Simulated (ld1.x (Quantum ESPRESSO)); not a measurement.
# Pseudopotential generation for bromine: ultrasoft, PBE

Task: generate the file, and judge it by its errors in other configurations, its logarithmic derivatives, its ghosts and its cutoff.

The numbers are computed with ld1.x (Quantum ESPRESSO) 7.5 (PBE, scalar-relativistic, spin-unpolarised reference atom).

## 1. Starting point

The settings as typed:

```json
{"element": "bromine (Br, Z = 35)", "type": "ultrasoft", "frozen core": "[Ne] 3s2", "valence charge": "23", "reference configuration": "3p6 3d10 4s2 4p5", "partial waves": "4s (bound): rcut 1.15, rcutus 1.60 bohr; 4s channel at 0.7 Ry: rcut 1.15, rcutus 1.60 bohr; 3p (bound): rcut 0.75, rcutus 0.95 bohr; 4p (bound): rcut 0.75, rcutus 0.95 bohr; 3d (bound): rcut 1.05, rcutus 1.20 bohr; 3d channel at -3.2 Ry: rcut 1.05, rcutus 1.20 bohr", "local potential": "all-electron potential smoothed inside 1.00 bohr (lloc = -2)", "core correction": "a·sin(br)/r model core, default radius (core density twice the valence density)", "augmentation charge": "PSQ, radius 0.85 bohr"}
```

## 2. Generating the potential

Contents of Br.in:

```
 &input
   title='Br', zed=35., rel=1, dft='PBE', iswitch=3,
   config='[Ar] 3d10 4s2 4p5',
   nld=3, rlderiv=1.75, eminld=-15.0, emaxld=5.0, deld=0.04
 /
 &inputp
   pseudotype=3, tm=.true., lloc=-2, rcloc=1.00,
   nlcc=.true.,
   which_augfun='PSQ', rmatch_augfun=0.85,
   file_pseudopw='Br.UPF', file_wfcaegen='ae.wfc', file_wfcncgen='nc.wfc', file_beta='beta', file_chi='chi', file_wfcusgen='us.wfc'
 /
6
4S  1  0   2.00   0.00  1.15  1.60  0.0
4S  1  0   0.00   0.70  1.15  1.60  0.0
3P  2  1   6.00   0.00  0.75  0.95  0.0
4P  3  1   5.00   0.00  0.75  0.95  0.0
3D  3  2  10.00   0.00  1.05  1.20  0.0
3D  3  2   0.00  -3.20  1.05  1.20  0.0
 &test
   configts(1)='3p6 3d10 4s2 4p5'
 /
```

On the command line:

```
ld1.x < Br.in > Br.out
```

The output, Br.out (without the banner and most projector matrices):

```text
     Program LD1 v.7.5
     --------------------------- All-electron run ----------------------------

     Br
     scalar relativistic calculation

     atomic number is 35.00
     dft =PBE   lsd =0 sic =0 latt =0  beta=0.20 tr2=1.0E-14
     Exchange-correlation= PBE
                           (   1   4   3   4   0   0   0)
     mesh =1213 r(mesh) =  98.95369 a.u. xmin = -7.00 dx = 0.01250
     1 Ry =  13.60569312 eV, c = 137.03599908

     n l     nl                  e(Ry)          e(Ha)          e(eV)
     1 0     1S 1( 2.00)      -978.8645      -489.4322    -13318.1300
     2 0     2S 1( 2.00)      -127.3806       -63.6903     -1733.1013
     2 1     2P 1( 6.00)      -112.3470       -56.1735     -1528.5587
     3 0     3S 1( 2.00)       -17.4982        -8.7491      -238.0753
     3 1     3P 1( 6.00)       -12.7514        -6.3757      -173.4923
     3 2     3D 1(10.00)        -4.9037        -2.4519       -66.7184
     4 0     4S 1( 2.00)        -1.4798        -0.7399       -20.1342
     4 1     4P 1( 5.00)        -0.5777        -0.2888        -7.8596

     final scf error:  9.2E-15 reached in  38 iterations

     Etot =   -5212.829535 Ry,   -2606.414768 Ha,  -70924.158959 eV

     Ekin =    5325.613312 Ry,    2662.806656 Ha,   72458.660419 eV
     Encl =  -12569.667307 Ry,   -6284.833654 Ha, -171019.036043 eV
     Eh   =    2215.406330 Ry,    1107.703165 Ha,   30142.138670 eV
     Exc  =    -184.181870 Ry,     -92.090935 Ha,   -2505.922004 eV

     normalization and overlap integrals

     s(1S/1S) =  1.000000  <r> =   0.0427  <r2> =    0.0025  r(max) =   0.0279
     s(2S/2S) =  1.000000  <r> =   0.1895  <r2> =    0.0424  r(max) =   0.1584
     s(2P/2P) =  1.000000  <r> =   0.1654  <r2> =    0.0335  r(max) =   0.1280
     s(3S/3S) =  1.000000  <r> =   0.5514  <r2> =    0.3498  r(max) =   0.4817
     s(3P/3P) =  1.000000  <r> =   0.5641  <r2> =    0.3728  r(max) =   0.4817
     s(3D/3D) =  1.000000  <r> =   0.5904  <r2> =    0.4326  r(max) =   0.4305
     s(4S/4S) =  1.000000  <r> =   1.6749  <r2> =    3.2214  r(max) =   1.4115
     s(4P/4P) =  1.000000  <r> =   2.1055  <r2> =    5.2358  r(max) =   1.6606

     ------------------------ End of All-electron run ------------------------

     --------------------- Generating US pseudopotential ---------------------

      Generating local potential from pseudized AE potential:
      Matching radius rcloc =   1.0000
      Enforcing V''(0)=0 (lloc=-2)

      Local pseudo, rcloc= 0.995 Estimated cut-off energy=    31.46 Ry

      Computing core charge for nlcc:

       r > 0.25 : true rho core
       r < 0.25 : rho core = a sin(br)/r    a= 146.38  b=  10.43

      Integrated core pseudo-charge :   6.79
      Wfc-us  4S rcutus= 1.599  Estimated cut-off energy=    18.15 Ry
      Wfc-us  4S rcutus= 1.599  Estimated cut-off energy=    22.82 Ry
      Wfc-us  3P rcutus= 0.946  Estimated cut-off energy=    94.98 Ry
      Wfc-us  4P rcutus= 0.946  Estimated cut-off energy=   179.18 Ry
      Wfc-us  3D rcutus= 1.215  Estimated cut-off energy=    82.16 Ry
      Wfc-us  3D rcutus= 1.215  Estimated cut-off energy=   137.65 Ry

     Q pseudized with Bessel functions
     Expected ecutrho=     546.3701 due to l1=  2   l2=  2

     ------------------- End of pseudopotential generation -------------------

     [... the all-electron block is printed once more ...]


     Computing logarithmic derivative in   1.75667
     Computing logarithmic derivative in   1.75667
     Computing the partial wave expansion
     R is outside the sphere for l=    0 j= 0.00
     R is outside the sphere for l=    0 j= 0.00
     R is outside the sphere for l=    1 j= 0.00
     R is outside the sphere for l=    1 j= 0.00
     R is outside the sphere for l=    2 j= 0.00
     R is outside the sphere for l=    2 j= 0.00

     ---------------------- Testing the pseudopotential ----------------------

     Br
     scalar relativistic calculation

     atomic number is 35.00   valence charge is 23.00
     dft =PBE   lsd =0 sic =0 latt =0  beta=0.20 tr2=1.0E-14
     mesh =1213 r(mesh) =  98.95369 xmin = -7.00 dx = 0.01250

     n l     nl             e AE (Ry)        e PS (Ry)    De AE-PS (Ry)
     2 1     3P   1( 6.00)      -12.75145      -12.75103       -0.00042
     3 2     3D   1(10.00)       -4.90371       -4.90333       -0.00038
     1 0     4S   1( 2.00)       -1.47984       -1.47980       -0.00003
     3 1     4P   1( 5.00)       -0.57767       -0.57758       -0.00009

     eps = 1.3E-16  iter =  9

     Etot =   -5212.829535 Ry,   -2606.414768 Ha,  -70924.158959 eV
     Etotps =  -711.299370 Ry,    -355.649685 Ha,   -9677.720946 eV

     Ekin =     156.204206 Ry,      78.102103 Ha,    2125.266488 eV
     Encl =   -1327.085695 Ry,    -663.542847 Ha,  -18055.920710 eV
     Ehrt =     561.001034 Ry,     280.500517 Ha,    7632.807908 eV
     Ecxc =     -95.812945 Ry,     -47.906472 Ha,   -1303.601523 eV
     (Ecc =     -31.473052 Ry,     -15.736526 Ha,    -428.212683 eV)
     Epseu=      -5.605970 Ry,      -2.802985 Ha,     -76.273109 eV

     ---------------------- End of pseudopotential test ----------------------
```

Wall time 1.4 s (1 thread of Neoverse-V1, shared host). (Generation and the later configuration tests together.)

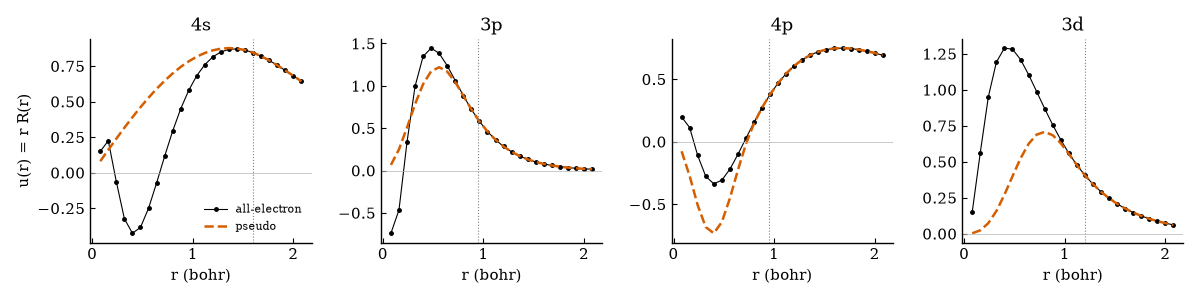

All-electron and pseudo partial waves (4s, 3p, 4p, 3d), with the matching radii dotted. The curves join 26 sampled radii, too few to resolve the innermost nodes.

## 3. Transferability test

Contents of Br.test.in:

```
 &input
   title='Br', zed=35., rel=1, dft='PBE', iswitch=2,
   config='[Ar] 3d10 4s2 4p5'
 /
 &test
   file_pseudo='Br.UPF', nconf=8,
   configts(1)='3p6 3d10 4s2 4p5',
   configts(2)='3p6 3d10 4s2 4p4',
   configts(3)='3p6 3d10 4s2 4p3',
   configts(4)='3p6 3d10 4s2 4p2',
   configts(5)='3p6 3d10 4s1 4p5',
   configts(6)='3p5 3d10 4s2 4p5',
   configts(7)='3p6 3d9 4s2 4p6',
   configts(8)='3p6 3d10 4s2 4p5.3'
 /
```

On the command line:

```
ld1.x < Br.test.in > Br.test.out
```

Br.test.out, the pseudopotential blocks:

```text
     ---------------------- Testing the pseudopotential ----------------------

     Br
     scalar relativistic calculation

     atomic number is 35.00   valence charge is 23.00
     dft =PBE   lsd =0 sic =0 latt =0  beta=0.20 tr2=1.0E-14
     mesh =1213 r(mesh) =  98.95369 xmin = -7.00 dx = 0.01250

     n l     nl             e AE (Ry)        e PS (Ry)    De AE-PS (Ry)
     2 1     3P   1( 6.00)      -12.75145      -12.75103       -0.00042
     3 2     3D   1(10.00)       -4.90371       -4.90333       -0.00038
     1 0     4S   1( 2.00)       -1.47984       -1.47980       -0.00003
     3 1     4P   1( 5.00)       -0.57767       -0.57758       -0.00009

     eps = 3.5E-16  iter =  9

     Etot =   -5212.829535 Ry,   -2606.414768 Ha,  -70924.158959 eV
     Etotps =  -711.299370 Ry,    -355.649685 Ha,   -9677.720946 eV

     Ekin =     156.204206 Ry,      78.102103 Ha,    2125.266488 eV
     Encl =   -1327.085695 Ry,    -663.542847 Ha,  -18055.920710 eV
     Ehrt =     561.001034 Ry,     280.500517 Ha,    7632.807908 eV
     Ecxc =     -95.812945 Ry,     -47.906472 Ha,   -1303.601523 eV
     (Ecc =     -31.473052 Ry,     -15.736526 Ha,    -428.212683 eV)
     Epseu=      -5.605970 Ry,      -2.802985 Ha,     -76.273108 eV

     ---------------------- End of pseudopotential test ----------------------
```

7 tests gave no usable energy difference (3p6 3d10 4s2 4p4; 3p6 3d10 4s2 4p3; 3p6 3d10 4s2 4p2; 3p6 3d10 4s1 4p5; others); the test run stopped with "negative rho".

## 4. Logarithmic derivatives

Taken from the files of the generation run. The phase is arctan(r·u′/u) with u = r·R, unwrapped, with energies in Ry. A pole is an energy at which the radial function vanishes at the test radius. The pseudo phase is shifted by a multiple of π to meet the all-electron one at the reference energy. Levels narrower than the energy grid can be missing from the poles. The last column is the largest difference on the grid between −1 and +1 Ry.

```tsv
channel	radius (bohr)	reference (Ry)	poles AE	poles PS	window around the reference with phases within 0.05 rad (Ry)	largest difference near zero (rad)
s	1.76	-1.48	1.90	1.90	the whole range	0.000
p	1.76	-0.58	-12.72, 3.81	-12.72, 3.80	the whole range	0.000
d	1.76	-4.90	-4.83	-4.83	the whole range	0.001
```

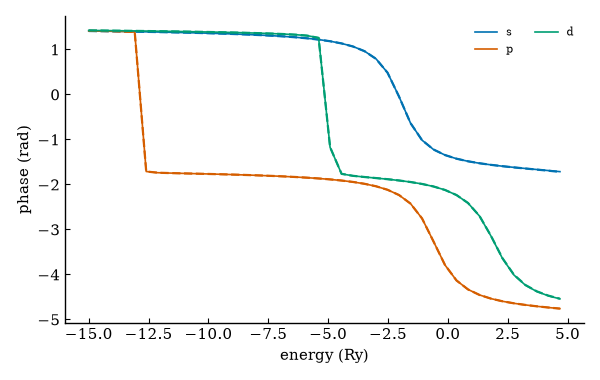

All-electron (solid) and pseudo (dashed) phases against energy.

## 5. Cutoff and ghost test in a Bessel basis

This step uses the generator's waves and projectors in a separate script. Basis: spherical Bessel functions vanishing at 20 bohr, q² up to the cutoff; potential fixed at the reference.

All-electron valence levels (Ry): 4s -1.4798, 3p -12.7515, 4p -0.5777, 3d -4.9037. The lowest levels of each channel (Ry) by cutoff; the last column sums, over occupied levels, occupation times the distance from the level at 400 Ry. A positive value at high cutoff is not a bound level.

```csv
cutoff (Ry),s #1,p #1,p #2,d #1,f #1,Σ f·Δε (mRy)
8,-1.4759,-3.7267,-0.0172,-0.3058,0.1178,102938.7
25,-1.4795,-10.7431,-0.2563,-4.1343,0.1178,21352.1
50,-1.4798,-12.5419,-0.3974,-4.8715,0.1178,2481.6
100,-1.4798,-12.7494,-0.5092,-4.9029,0.1178,362.8
180,-1.4799,-12.7513,-0.5762,-4.9037,0.1178,9.5
300,-1.4799,-12.7515,-0.5776,-4.9037,0.1178,0.9
400,-1.4799,-12.7515,-0.5777,-4.9037,0.1178,0.0
```

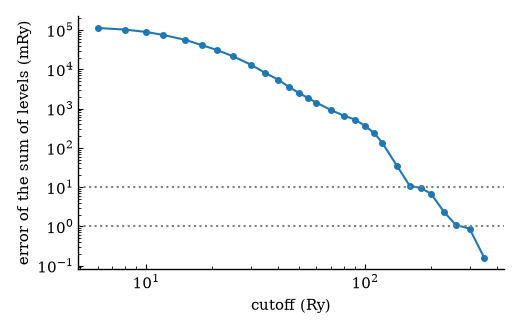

Occupation-weighted error of the valence levels against the cutoff; the dotted lines mark 10 and 1 mRy.

The sum stays within 10 mRy from 180 Ry and within 1 mRy from 300 Ry. The sum leaves out empty levels, which can need more. Ghost test: no level below the all-electron spectrum of its channel (s, p, d, f tested).

## 6. Results

| quantity | value |
| --- | --- |
| cutoffs for 10 and 1 mRy, occupied levels | 180 Ry and 300 Ry |
| bound ghosts | none found |
| configuration tests | no usable energy difference |
| largest phase difference near zero energy, channels read | 0.001 rad |
| lowest eigenvalue of the overlap (Bessel basis) | 0.107 (p) |
| density cutoff estimated by the generator | 546 Ry |

What this shows: The test run broke off, so later configurations gave nothing; no test gave an energy difference. It counts as very hard, with 180 Ry needed at the looser tolerance. The slowest occupied level is 4p: taken alone it needs 230 Ry to come within 1 mRy, against 140 Ry for 3p. The Bessel-basis test finds no level below the valence levels. Near zero energy the phases of the channels with partial waves agree within 0.001 rad.
